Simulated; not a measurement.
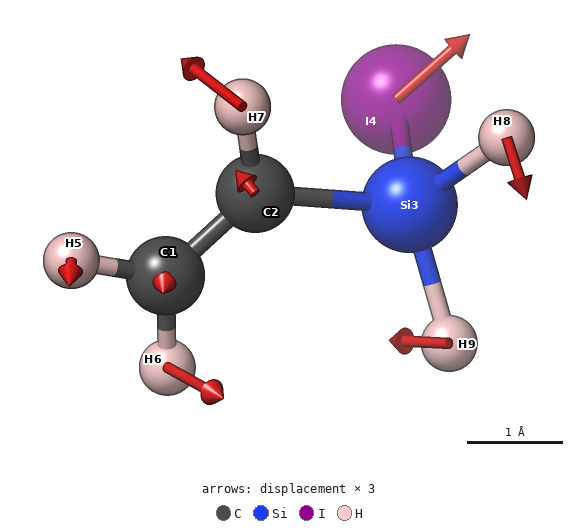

This is a relaxation of C$_{2}$H$_{5}$ISi (coarse preliminary run). The starting structure is drawn; red arrows show the displacements, 3 times their true length. The two geometries are superimposed by the best rigid fit.

A ball-and-stick model, seen from a free direction.

The start comes from a force field.

The calculation used RKS PBE-D4/def2-SVP. Set-up: force threshold 0.03 eV/Å; at most 200 steps.

Q: Describe the change and its energy.

A: After 7 geometry steps the energy has fallen by 7.42 kcal/mol. Largest force component: 4.7 eV/Å at the start, 0.014 eV/Å at the end. The largest moves after the best rigid fit, 0.38 Å, are those of H6 and H7. Largest moves by element: H 0.38 Å, I 0.35 Å, C 0.12 Å, Si 0.02 Å. Some distances before and after: Si3–I4 2.365 → 2.479 Å, C1–C2 1.283 → 1.349 Å, C2–Si3 1.833 → 1.868 Å, C1–H6 1.134 → 1.104 Å. Bond angles that change, for instance: C2–Si3–H8 107.1° → 112.2°, I4–Si3–H9 112.8° → 108.2°, H5–C1–H6 111.5° → 116.1°. Among other motions, groups turn about C2–Si3 by about 20°. Cost: 9 s on 4 threads of Arm Neoverse V1, with other jobs on the host.
